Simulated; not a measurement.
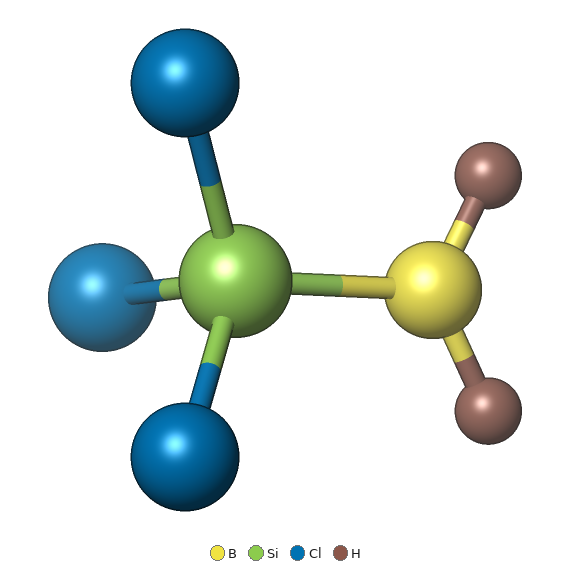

Source: calculation with the program.

The picture shows a molecular structure as a ball-and-stick model. Every bond is drawn as one stick, whatever its order.

Give the formula.

BCl3H2Si, 7 atoms: 1 boron, 3 chlorine, 2 hydrogen and 1 silicon.

Give the symmetry (Schoenflies symbol).

Cs.

Cost: a run of the calculation behind this (7 atoms in its input) needed 9.5 s of wall time on 4 threads of Intel Xeon Platinum 8581C. The host was shared, so the time is rough. The program was a development build.
